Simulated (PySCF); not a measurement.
C7H10O3S: NMR shielding calculation

- system: C7H10O3S
- method: GIAO PBE0/6-31G* NMR shielding, non-relativistic, gas phase (PySCF 2.14.0)

The geometry comes from this level: GFN2-xTB. Figures and captions count atoms from 1; the log counts them from 0 in places.

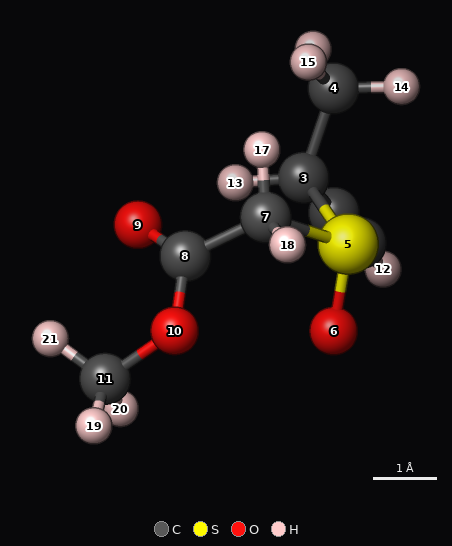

Fig. 1: The structure (ball-and-stick view, seen at a tilt; atoms are numbered from 1 in the order of the input).

### Input
```
{"job": {"xc": "PBE0", "basis": "6-31G*", "kind": "nmr", "pop": false}, "charge": 0, "multiplicity": 1}
C     -2.732801     2.252372    -1.285193
C     -2.204232     1.244125    -0.914321
C     -1.565817     0.046089    -0.437969
C     -2.574256    -1.000058     0.010551
S     -0.542793     0.551175     1.064952
O      0.215194     1.733621     0.689052
C      0.676246    -0.891132     0.982860
C      1.519730    -0.702983    -0.236682
O      1.193926    -1.048178    -1.346749
O      2.648731    -0.067794     0.057278
C      3.480030     0.306199    -1.032463
H     -3.190421     3.131656    -1.627366
H     -0.881441    -0.339341    -1.197243
H     -3.178242    -0.614327     0.829514
H     -2.075872    -1.909074     0.338414
H     -3.237854    -1.255697    -0.813281
H      0.097769    -1.808175     0.947318
H      1.274109    -0.823060     1.887617
H      4.466914     0.493638    -0.616944
H      3.087413     1.212177    -1.498017
H      3.514748    -0.494288    -1.774312
```

The first line tells a small driver script what to run in PySCF; the rest is the geometry in Å.

Launch command:
```bash
OMP_NUM_THREADS=1 python <driver script> task.json out
```

### What the program printed
```
coarse grid: 18688 points
cycle   1  E = -895.5711323531  dE =  2.051e+00  |g| = 1.230e+00  |ddm| = 4.817e+00
cycle   2  E = -894.2619120658  dE =  1.309e+00  |g| = 2.787e+00  |ddm| = 4.896e+00
cycle   3  E = -895.8396269165  dE = -1.578e+00  |g| = 4.319e-01  |ddm| = 4.179e+00
cycle   4  E = -895.8756726001  dE = -3.605e-02  |g| = 1.704e-01  |ddm| = 6.714e-01
cycle   5  E = -895.8802580559  dE = -4.585e-03  |g| = 7.814e-02  |ddm| = 2.112e-01
cycle   6  E = -895.8815038675  dE = -1.246e-03  |g| = 2.261e-02  |ddm| = 7.950e-02
cycle   7  E = -895.8816169895  dE = -1.131e-04  |g| = 5.133e-03  |ddm| = 2.213e-02
cycle   8  E = -895.8816222485  dE = -5.259e-06  |g| = 1.949e-03  |ddm| = 6.018e-03
final grid: 177552 points
cycle   9  E = -895.7742762928  dE = -1.496e-05  |g| = 1.542e-02  |ddm| = 4.372e-02
cycle  10  E = -895.7741792317  dE =  9.706e-05  |g| = 2.615e-02  |ddm| = 4.231e-02
cycle  11  E = -895.7743270577  dE = -1.478e-04  |g| = 4.551e-03  |ddm| = 3.011e-02
cycle  12  E = -895.7743316402  dE = -4.582e-06  |g| = 5.976e-04  |ddm| = 4.550e-03
cycle  13  E = -895.7743317095  dE = -6.929e-08  |g| = 2.157e-04  |ddm| = 6.993e-04
cycle  14  E = -895.7743317183  dE = -8.790e-09  |g| = 1.058e-04  |ddm| = 2.673e-04
cycle  15  E = -895.7743317206  dE = -2.377e-09  |g| = 2.613e-05  |ddm| = 1.045e-04
cycle  16  E = -895.7743317208  dE = -1.437e-10  |g| = 5.847e-06  |ddm| = 3.463e-05
```

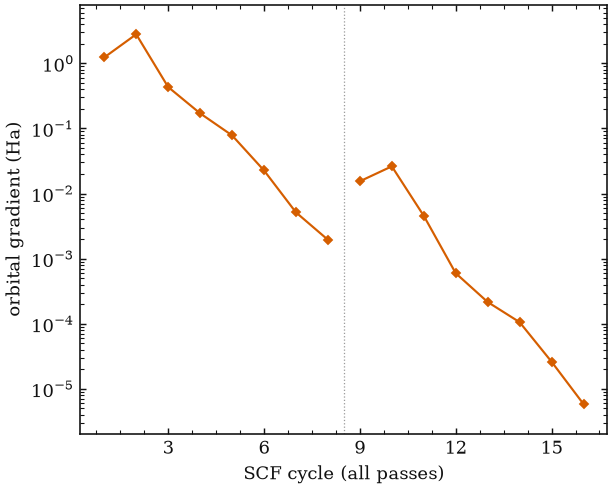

Fig. 2: Convergence of the self-consistent field: orbital gradient against the SCF cycle. The dotted line marks the change from a coarse to the final integration grid. The first 8 cycles use a coarse grid, the final grid takes over at cycle 9, and the field converges after 16 cycles in all.

```
converged SCF energy = -895.7743317208

GIAO shielding tensors (ppm)
atom      isotropic    diamagn.    paramagn.     s11        s22        s33       span
  0 C      123.070     281.672    -158.601     54.148     65.848    249.214    195.065
  1 C      122.647     246.018    -123.371     34.108     41.839    291.994    257.886
  2 C      149.143     261.719    -112.576    116.858    151.570    178.999     62.141
  3 C      180.964     246.647     -65.682    170.498    176.159    196.236     25.738
  4 S      178.001    1052.935    -874.934     31.844     80.446    421.713    389.869
  5 O      260.229     397.908    -137.679     37.843    285.254    457.592    419.749
  6 C      142.056     261.282    -119.226    120.454    144.098    161.615     41.160
  7 C       37.544     250.178    -212.634    -47.764     66.217     94.181    141.944
  8 O      -54.293     402.022    -456.315   -326.082   -157.519    320.723    646.804
  9 O      152.482     397.182    -244.700    -25.627    232.249    250.824    276.451
 10 C      146.007     243.652     -97.646    115.852    133.313    188.855     73.003
 11 H       30.823      32.128      -1.305     25.946     26.159     40.365     14.418
 12 H       27.351      34.316      -6.965     23.108     25.603     33.342     10.234
 13 H       31.113      28.915       2.198     27.531     29.153     36.654      9.123
 14 H       31.643      30.143       1.500     26.340     31.319     37.270     10.931
 15 H       30.764      27.896       2.868     26.598     28.405     37.289     10.691
 16 H       29.775      33.272      -3.497     26.542     29.633     33.150      6.609
 17 H       28.972      32.307      -3.335     25.726     29.370     31.820      6.093
 18 H       28.830      27.890       0.940     24.939     27.211     34.340      9.401
 19 H       28.578      28.918      -0.340     23.737     27.707     34.289     10.552
 20 H       27.854      27.500       0.354     24.002     26.402     33.159      9.157
```

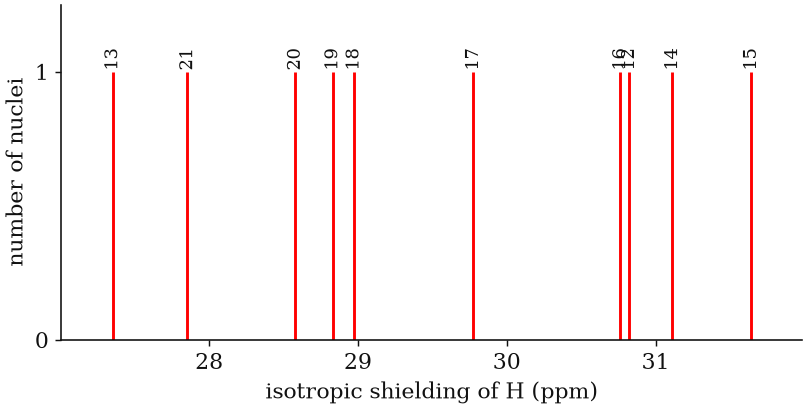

Fig. 3: Isotropic shieldings of the hydrogen nuclei in this fixed geometry, labelled by atom number; shielding grows to the right, so chemical shift grows to the left. The least shielded is H13 (27.4 ppm), the most shielded H15 (31.6 ppm).

### Summary

```tsv
quantity	value
outcome	converged
total energy	−895.774332 hartree
HOMO	−6.58 eV
LUMO	−0.42 eV
dipole moment	2.21 D
isotropic shielding, C	37.5 to 181.0 ppm
isotropic shielding, S	178.0 ppm
isotropic shielding, O	−54.3 to 260.2 ppm
isotropic shielding, H	27.4 to 31.6 ppm
hardware	1 CPU thread, shared host
wall time	29 s
peak memory	0.88 GiB
```

Hardware used: one thread of Arm Neoverse V2. The machine was shared with other jobs.
